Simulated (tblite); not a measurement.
```xyz
20
charge 0, multiplicity 1
C     3.6719    0.3072   -1.7909
C     2.7689    0.2356   -0.9946
B     1.6405    0.1791    0.0197
C     0.2094    0.0859   -0.5118
Al    0.6986   -1.8907   -0.7620
F     0.2162   -3.0205    0.3425
C    -1.0079    0.2322    0.3969
C    -1.2961    1.7110    0.6615
C    -2.2294   -0.4475   -0.2172
H     4.4630    0.3732   -2.4815
H     1.8938    0.1224    1.1698
H     0.0224    0.4922   -1.5116
H     1.4253   -2.4785   -1.9650
H    -0.7887   -0.2525    1.3572
H    -0.4323    2.1892    1.1162
H    -1.5232    2.2260   -0.2703
H    -2.1478    1.8205    1.3301
H    -2.4992    0.0238   -1.1611
H    -3.0864   -0.3943    0.4512
H    -2.0042   -1.5038   -0.4113
```

Work out the structure from the coordinates.

It has 20 atoms: 6 carbon, 11 hydrogen, 1 aluminium, 1 boron and 1 fluorine (C₆H₁₁AlBF). The point group is C1. Coordination, clear cases only: 2 C linear; 3 C tetrahedral.

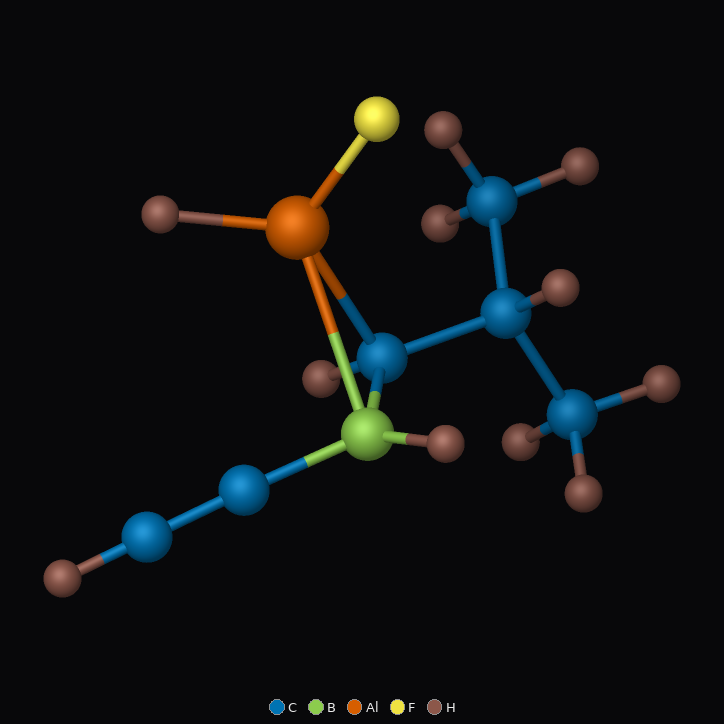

Figure made from data computed with tblite.

Run time: the GFN2-xTB harmonic vibrations run behind this (20 atoms in its input) took 1.5 s (wall time) on one thread of Arm Neoverse N1, with a peak memory of 0.18 GiB. The host was shared, so the time is rough.
